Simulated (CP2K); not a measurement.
**Inner-shell spectrum of 2-vinylthiophene**

Where do the core excitations of 2-vinylthiophene lie (C K edge), and which settings decide that?

Main program and level: CP2K 2026.2; linear-response TDDFT with core-valence separation, all-electron GAPW.

**1. The starting structure**

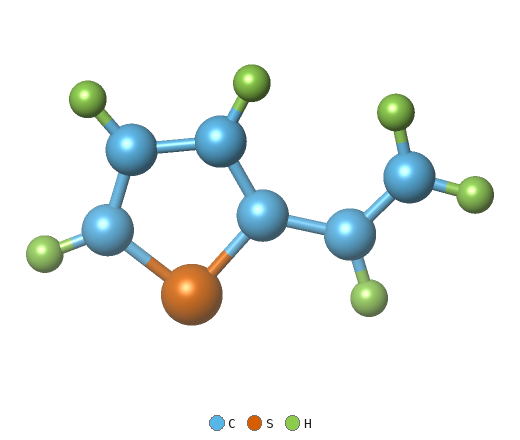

Start, viewed tilted; carbon blue, sulfur orange, hydrogen green.

Bond lengths: C1–C2 1.339 Å, C2–C3 1.426 Å, C3–C4 1.386 Å, C4–C5 1.426 Å, C5–C6 1.374 Å, C3–S7 1.728 Å, C6–S7 1.706 Å, C1–H8 1.086 Å, C1–H9 1.084 Å, C2–H10 1.088 Å, C4–H11 1.083 Å, C5–H12 1.083 Å, C6–H13 1.081 Å. Angles: C1–C2–C3 122.9°, C1–C2–H10 118.5°, C3–C2–H10 118.6°, C2–C1–H8 120.0°, C2–C1–H9 123.3°, H8–C1–H9 116.7°, C2–C3–C4 131.4°, C2–C3–S7 118.7°, C4–C3–S7 110.0°, C3–C4–C5 113.3°, C3–C4–H11 123.5°, C5–C4–H11 123.2°, C4–C5–C6 111.9°, C4–C5–H12 124.6°.

**2. Relaxing the start structure**

The start structure is a rough guess, built from the bonding pattern.

Input file run.inp:

```
&GLOBAL
  PROJECT mol
  RUN_TYPE GEO_OPT
  PRINT_LEVEL LOW
  PREFERRED_DIAG_LIBRARY SCALAPACK
&END GLOBAL
&MOTION
  &GEO_OPT
    OPTIMIZER BFGS
    MAX_ITER 60
    MAX_FORCE 6.0E-4
    MAX_DR 6.0E-3
    RMS_DR 3.0E-3
  &END GEO_OPT
&END MOTION
&FORCE_EVAL
  &DFT
    BASIS_SET_FILE_NAME BASIS_MOLOPT_UZH
    POTENTIAL_FILE_NAME POTENTIAL_UZH
    CHARGE 0
    &MGRID
      CUTOFF 320
      REL_CUTOFF 40
    &END MGRID
    &SCF
      EPS_SCF 1.0E-6
      MAX_SCF 60
    &END SCF
    &XC
      &XC_FUNCTIONAL PBE
      &END XC_FUNCTIONAL
    &END XC
  &END DFT
  &SUBSYS
    &CELL
      ABC 14 14 14
      PERIODIC XYZ
    &END CELL
    &TOPOLOGY
      &CENTER_COORDINATES
      &END CENTER_COORDINATES
    &END TOPOLOGY
    &COORD
      C    -2.488500    0.191300    0.104900
      C    -1.501000   -0.660900    0.407500
      C    -0.126100   -0.366900    0.172300
      C     0.492500    0.749200   -0.369800
      C     1.912800    0.635700   -0.427700
      C     2.351400   -0.566900    0.072100
      S     1.060100   -1.546900    0.605200
      H    -3.520600   -0.081300    0.304400
      H    -2.319100    1.165200   -0.339900
      H    -1.760200   -1.619700    0.852500
      H    -0.046800    1.622000   -0.715800
      H     2.575400    1.398900   -0.816700
      H     3.370300   -0.919800    0.151000
    &END COORD
    &KIND C
      BASIS_SET TZV2P-MOLOPT-PBE-GTH-q4
      POTENTIAL GTH-PBE-q4
    &END KIND
    &KIND S
      BASIS_SET TZV2P-MOLOPT-PBE-GTH-q6
      POTENTIAL GTH-PBE-q6
    &END KIND
    &KIND H
      BASIS_SET TZV2P-MOLOPT-PBE-GTH-q1
      POTENTIAL GTH-PBE-q1
    &END KIND
  &END SUBSYS
&END FORCE_EVAL
```

The run is started by

```sh
> OMP_NUM_THREADS=2 cp2k.psmp -i run.inp -o run.out
```

Numbers of over 12 decimals in the logs are rounded to 6 here.

The program printed:

```text
 [... set-up and first SCF ...]
    19 DIIS/Diag.  0.31E-06    1.9     0.00000040       -47.8629710520 -4.26E-13
  *** SCF run converged in    19 steps ***
  Electronic density on regular grids:        -35.9999999999        0.0000000001
  Core density on regular grids:               35.9999999969       -0.0000000031
  Total charge density on r-space grids:       -0.0000000030
  Total charge density g-space grids:          -0.0000000030
  Overlap energy of the core charge distribution:               3.92979e-06
[...]
Total charge density on r-space grids:       -0.0000000030
  Total charge density g-space grids:          -0.0000000030
  Overlap energy of the core charge distribution:               3.45239e-06
  Self energy of the core charge distribution:               -112.601054
  Core Hamiltonian energy:                                     33.270319
  Hartree energy:                                              46.247538
  Exchange-correlation energy:                                -14.781420
  Total energy:                                               -47.864613
 ENERGY| Total FORCE_EVAL ( QS ) energy [hartree]            -47.864613
```

It took 5.4 min on 2 threads of Arm Neoverse V1, shared host; peak memory 1.6 GiB.

The optimisation converged. Bond lengths (Å): C1–C2 1.346, C2–C3 1.454, C3–C4 1.388, C3–S7 1.737, C4–C5 1.416, C5–C6 1.381, C6–S7 1.712, C–H 1.085 to 1.093.

**3. C K edge, PBEh(45%), aug-cc-pVDZ**

One atom of each bonding pattern is excited: C1 (bonded to C and 2 H), C2 (bonded to 2 C and H), C3 (bonded to 2 C and S), C4 (bonded to 2 C and H), C5 (bonded to 2 C and H) and C6 (bonded to C, S and H).

Input file run.inp:

```
&GLOBAL
  PROJECT mol
  RUN_TYPE ENERGY
  PRINT_LEVEL LOW
  PREFERRED_DIAG_LIBRARY SCALAPACK
&END GLOBAL
&FORCE_EVAL
  &DFT
    BASIS_SET_FILE_NAME EMSL_BASIS_SETS
    POTENTIAL_FILE_NAME POTENTIAL
    AUTO_BASIS RI_XAS MEDIUM
    CHARGE 0
    &MGRID
      CUTOFF 300
      REL_CUTOFF 50
      NGRIDS 5
    &END MGRID
    &QS
      METHOD GAPW
    &END QS
    &POISSON
      PERIODIC NONE
      PSOLVER WAVELET
    &END POISSON
    &SCF
      SCF_GUESS ATOMIC
      EPS_SCF 1.0E-07
      MAX_SCF 60
    &END SCF
    &XC
      &XC_FUNCTIONAL
        &HYB_GGA_XC_PBEH
          _BETA 0.45
        &END HYB_GGA_XC_PBEH
      &END XC_FUNCTIONAL
      &HF
        FRACTION 0.45
        &MEMORY
          MAX_MEMORY 4800
        &END MEMORY
      &END HF
    &END XC
    &XAS_TDP
      &DONOR_STATES
        DEFINE_EXCITED BY_INDEX
        ATOM_LIST 1 2 3 4 5 6
        STATE_TYPES 1s 1s 1s 1s 1s 1s
        N_SEARCH 11
        LOCALIZE
      &END DONOR_STATES
      TAMM_DANCOFF T
      N_EXCITED 30
      GRID C 150 200
      &KERNEL
        RI_REGION 3
        &XC_FUNCTIONAL
          &HYB_GGA_XC_PBEH
            _BETA 0.45
          &END HYB_GGA_XC_PBEH
        &END XC_FUNCTIONAL
        &EXACT_EXCHANGE
          FRACTION 0.45
        &END EXACT_EXCHANGE
      &END KERNEL
    &END XAS_TDP
    &LOCALIZE
    &END LOCALIZE
  &END DFT
  &SUBSYS
    &CELL
      ABC 15 15 15
      PERIODIC NONE
    &END CELL
    &TOPOLOGY
      &CENTER_COORDINATES
      &END CENTER_COORDINATES
    &END TOPOLOGY
    &COORD
      C    -2.546739    0.189272    0.106515
      C    -1.518226   -0.629323    0.396174
      C    -0.109007   -0.354087    0.169493
      C     0.524388    0.756095   -0.372827
      C     1.933482    0.626832   -0.425066
      C     2.377838   -0.580333    0.077228
      S     1.070744   -1.550103    0.609725
      H    -3.571244   -0.112683    0.316265
      H    -2.402444    1.172481   -0.341807
      H    -1.741901   -1.600885    0.844947
      H    -0.016489    1.633353   -0.721909
      H     2.601578    1.391097   -0.817154
      H     3.398020   -0.941716    0.158415
    &END COORD
    &KIND C
      BASIS_SET aug-cc-pVDZ
      POTENTIAL ALL
    &END KIND
    &KIND S
      BASIS_SET aug-cc-pVDZ
      POTENTIAL ALL
    &END KIND
    &KIND H
      BASIS_SET aug-cc-pVDZ
      POTENTIAL ALL
    &END KIND
  &END SUBSYS
&END FORCE_EVAL
```

The program printed:

```text
[banner, memory and clock lines left out]
 [... set-up lines ...]
 [... banner ...]
 TOTAL NUMBERS AND MAXIMUM NUMBERS
  Total number of            - Atomic kinds:                                   3
                             - Atoms:                                         13
                             - Shell sets:                                    86
                             - Shells:                                        95
                             - Primitive Cartesian functions:                168
                             - Cartesian basis functions:                    233
                             - Spherical basis functions:                    219
  Maximum angular momentum of the orbital basis functions:                     2
 SCF PARAMETERS         Density guess:                                    ATOMIC
                        max_scf:                                              60
                        max_scf_history:                                       0
                        max_diis:                                              4
                        eps_scf:                                        1.00E-07
                        eps_scf_history:                                0.00E+00
                        eps_diis:                                       1.00E-01
                        eps_eigval:                                     1.00E-05
                        level_shift [a.u.]:                             0.000000
                        Mixing method:                           DIRECT_P_MIXING
                        No outer SCF
 Extrapolation method: initial_guess
 Number of electrons:                                                         58
 Number of occupied orbitals:                                                 29
 Number of molecular orbitals:                                                29
 Number of orbital functions:                                                219
 Number of independent orbital functions:                                    219
 SCF WAVEFUNCTION OPTIMIZATION
  Step     Update method      Time    Convergence         Total energy    Change
     1 P_Mix/Diag. 0.40E+00   27.9     2.05105440      -632.2074762468 -6.32E+02
     2 P_Mix/Diag. 0.40E+00    5.3     1.24830913      -631.0984946337  1.11E+00
     3 P_Mix/Diag. 0.40E+00    5.3     0.72513358      -630.5916982876  5.07E-01
     4 P_Mix/Diag. 0.40E+00    5.2     0.42328764      -630.3472368116  2.44E-01
     5 P_Mix/Diag. 0.40E+00    5.2     0.24608801      -630.2226905843  1.25E-01
     6 P_Mix/Diag. 0.40E+00    5.2     0.14239844      -630.1561755156  6.65E-02
     7 P_Mix/Diag. 0.40E+00    5.3     0.08188671      -630.1193257617  3.68E-02
     8 DIIS/Diag.  0.17E-02    5.2     0.07328368      -630.0983620402  2.10E-02
     9 DIIS/Diag.  0.19E-03    5.2     0.00032748      -630.0686702550  2.97E-02
    10 DIIS/Diag.  0.15E-03    5.3     0.00077609      -630.0686702939 -3.89E-08
    11 DIIS/Diag.  0.76E-04    5.3     0.00023487      -630.0686705243 -2.30E-07
    12 DIIS/Diag.  0.14E-04    5.2     0.00003276      -630.0686705375 -1.31E-08
    13 DIIS/Diag.  0.91E-05    5.2     0.00001445      -630.0686705378 -3.57E-10
    14 DIIS/Diag.  0.38E-05    5.7     0.00000557      -630.0686705379 -1.13E-10
    15 DIIS/Diag.  0.11E-05    5.2     0.00000197      -630.0686705379 -1.44E-11
    16 DIIS/Diag.  0.33E-06    5.1     0.00000074      -630.0686705379 -5.34E-12
    17 DIIS/Diag.  0.28E-06    5.1     0.00000032      -630.0686705379  0.00E+00
    18 DIIS/Diag.  0.50E-07    5.1     0.00000005      -630.0686705379  3.41E-13
  *** SCF run converged in    18 steps ***
  Electronic density on regular grids:        -39.8851677784       18.1148322216
  Core density on regular grids:               58.0000000000       -0.0000000000
  Hard and soft densities (Lebedev):         -278.6669370991     -260.5521049897
  Total Rho_soft + Rho1_hard - Rho1_soft      -57.9999998878
  Total charge density (r-space):               0.0000001122
  Total Rho_soft + Rho0_soft (g-space):         0.0000002180
  Overlap energy of the core charge distribution:               1.33781e-05
  Self energy of the core charge distribution:               -355.082816
  Core Hamiltonian energy:                                   -269.600936
  Hartree energy:                                             120.523075
  Exchange-correlation energy:                                -10.700343
  Hartree-Fock Exchange energy:                               -26.196523
  GAPW| Exc from hard and soft atomic rho1:                   -23.184828
  GAPW| local Eh = 1 center integrals:                        -65.826314
  Total energy:                                              -630.068671
  !===========================================================================!
  !                              XAS TDP                                      !
  !    Starting TDDFPT driven X-rays absorption spectroscopy calculations     !
  !===========================================================================!
  # Create and initialize the XAS_TDP environment
 LOCALIZE| The spread relative to a set of orbitals is computed
 LOCALIZE| Orbitals to be localized: Those with index between          1 and       11
 LOCALIZE| Spread defined by the Berry phase operator
[...]
# Diagonalize localized MOs wrt the KS matrix in the subspace of each excited
    atom for better donor state identification.
  # Assign the relevant subset of the   11  lowest energy MOs to excited atoms
                    Associated    Associated        Distance to   MO spread (Ang^2)
  Spin  MO index    atom index     atom kind    MO center (Ang)   -w_i ln(|z_ij|^2)
     1         2             3             C          3.652E-05           2.756E-02
     1         3             6             C          3.485E-05           2.756E-02
     1         4             2             C          2.667E-05           2.757E-02
     1         5             5             C          1.245E-05           2.757E-02
     1         6             4             C          1.505E-05           2.757E-02
     1         7             1             C          2.194E-06           2.757E-02
  # Integrating the xc kernel on the atomic grids ...
      Excited atom, natoms in RI_REGION:
                 1                    6
                 2                    9
                 3                   10
                 4                    9
                 5                    8
                 6                    7
  # Computing the RI 3-center Coulomb integrals ...
  # Computing the RI 3-center Exchange integrals for batch    1(/   3) of 2 atoms of kind: C
  # Start of calculations for donor state of type 1s for atom   4 of kind C
    The following localized MO(s) have been associated with the donor state(s)
    based on the overlap with the components of a minimal STO basis:
                                             Spin   MO index     overlap(sum)
                                                1          6          0.97250
    The next best overlap for spin 1 is 0.00000 for MO with index    1
    Mulliken population analysis retricted to the associated MO(s) yields:
                                                  Spin  MO index     charge
                                                     1         6      0.970
    Calculations done:
    First singlet XAS excitation energy (eV):                281.296789
  # Start of calculations for donor state of type 1s for atom   6 of kind C
    The following localized MO(s) have been associated with the donor state(s)
    based on the overlap with the components of a minimal STO basis:
                                             Spin   MO index     overlap(sum)
                                                1          3          0.98187
    The next best overlap for spin 1 is 0.00000 for MO with index    1
    Mulliken population analysis retricted to the associated MO(s) yields:
                                                  Spin  MO index     charge
                                                     1         3      0.981
    Calculations done:
    First singlet XAS excitation energy (eV):                281.731429
  # Computing the RI 3-center Exchange integrals for batch    2(/   3) of 2 atoms of kind: C
  # Start of calculations for donor state of type 1s for atom   3 of kind C
    The following localized MO(s) have been associated with the donor state(s)
    based on the overlap with the components of a minimal STO basis:
                                             Spin   MO index     overlap(sum)
                                                1          2          0.97724
    The next best overlap for spin 1 is 0.00000 for MO with index    1
    Mulliken population analysis retricted to the associated MO(s) yields:
                                                  Spin  MO index     charge
                                                     1         2      0.976
    Calculations done:
    First singlet XAS excitation energy (eV):                281.932743
  # Start of calculations for donor state of type 1s for atom   5 of kind C
    The following localized MO(s) have been associated with the donor state(s)
    based on the overlap with the components of a minimal STO basis:
                                             Spin   MO index     overlap(sum)
                                                1          5          0.97854
    The next best overlap for spin 1 is 0.00000 for MO with index    1
    Mulliken population analysis retricted to the associated MO(s) yields:
                                                  Spin  MO index     charge
                                                     1         5      0.977
    Calculations done:
    First singlet XAS excitation energy (eV):                281.826480
  # Computing the RI 3-center Exchange integrals for batch    3(/   3) of 2 atoms of kind: C
  # Start of calculations for donor state of type 1s for atom   1 of kind C
    The following localized MO(s) have been associated with the donor state(s)
    based on the overlap with the components of a minimal STO basis:
                                             Spin   MO index     overlap(sum)
                                                1          7          0.98332
    The next best overlap for spin 1 is 0.00000 for MO with index    1
    Mulliken population analysis retricted to the associated MO(s) yields:
                                                  Spin  MO index     charge
                                                     1         7      0.982
    Calculations done:
    First singlet XAS excitation energy (eV):                280.569048
  # Start of calculations for donor state of type 1s for atom   2 of kind C
    The following localized MO(s) have been associated with the donor state(s)
    based on the overlap with the components of a minimal STO basis:
                                             Spin   MO index     overlap(sum)
                                                1          4          0.98199
    The next best overlap for spin 1 is 0.00000 for MO with index    1
    Mulliken population analysis retricted to the associated MO(s) yields:
                                                  Spin  MO index     charge
                                                     1         4      0.981
    Calculations done:
    First singlet XAS excitation energy (eV):                281.186343
  !===========================================================================!
  !     End of TDDFPT driven X-rays absorption spectroscopy calculations      !
  !===========================================================================!
 ENERGY| Total FORCE_EVAL ( QS ) energy [hartree]           -630.068671
```

It took 2.5 min on 2 threads; peak memory 2.9 GiB; 4.4 min of CPU time.

219 basis functions. The leading line of an atom is its first one with 35 % of the strongest within 2.5 eV of its lowest line over the strength cut. The first lines with a strength over 0.0015, states within 0.01 eV together:

| atom | energy (eV) | states | strength, one atom |
| --- | --- | --- | --- |
| C1 (bonded to C and 2 H) | 280.57 | 1 | 0.0467 |
|  | 284.13 | 1 | 0.0056 |
|  | 284.51 | 1 | 0.0145 |
|  | 284.98 | 1 | 0.0020 |
|  | 285.28 | 1 | 0.0015 |
|  | 285.57 | 1 | 0.0033 |
|  | 285.71 | 1 | 0.0071 |
| C2 (bonded to 2 C and H) | 281.19 | 1 | 0.0438 |
|  | 284.44 | 1 | 0.0139 |
|  | 284.51 | 1 | 0.0108 |
|  | 286.34 | 1 | 0.0051 |
|  | 286.41 | 1 | 0.0021 |
|  | 286.57 | 1 | 0.0022 |
|  | 287.62 | 1 | 0.0050 |
| C3 (bonded to 2 C and S) | 281.93 | 1 | 0.0403 |
|  | 284.30 | 1 | 0.0362 |
|  | 284.93 | 1 | 0.0097 |
|  | 286.21 | 1 | 0.0026 |
|  | 286.25 | 1 | 0.0074 |
|  | 287.37 | 1 | 0.0031 |
|  | 287.89 | 1 | 0.0043 |
| C4 (bonded to 2 C and H) | 281.30 | 1 | 0.0414 |
|  | 283.91 | 1 | 0.0072 |
|  | 284.34 | 1 | 0.0099 |
|  | 284.96 | 1 | 0.0015 |
|  | 285.29 | 1 | 0.0024 |
|  | 285.72 | 1 | 0.0079 |
|  | 286.02 | 1 | 0.0022 |
| C5 (bonded to 2 C and H) | 281.83 | 1 | 0.0455 |
|  | 283.23 | 1 | 0.0096 |
|  | 284.36 | 1 | 0.0105 |
|  | 285.00 | 1 | 0.0053 |
|  | 285.46 | 1 | 0.0024 |
|  | 285.98 | 2 | 0.0045 |
|  | 286.23 | 1 | 0.0019 |
| C6 (bonded to C, S and H) | 281.73 | 1 | 0.0483 |
|  | 284.43 | 1 | 0.0280 |
|  | 284.96 | 2 | 0.0170 |
|  | 285.94 | 1 | 0.0046 |
|  | 286.26 | 1 | 0.0022 |
|  | 286.54 | 1 | 0.0016 |
|  | 286.60 | 1 | 0.0017 |

On this uncorrected scale the thresholds (GW2X ionisation energy less its shift, from the run below) lie at C1 286.0, C2 286.5, C3 287.0, C4 286.2, C5 286.2 and C6 286.8 eV; lines above them are discretised continuum.

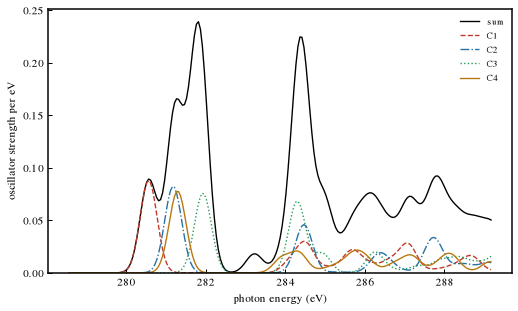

The C K spectrum of all atoms, Gaussian full width 0.5 eV.

(Continued in part 2 of 2.)

[Banner, clock and machine lines of the logs are left out without a mark of their own.]

[Logs are printed without paths, hosts, clocks, repeated set-up lines and the standing remarks that a program may print on its own settings, such as how far it seeks lower states.]

[Hosts, paths, dates, database ids (printed as entryN), source tags and the programs' standing remarks are cut or masked in the printed files.]
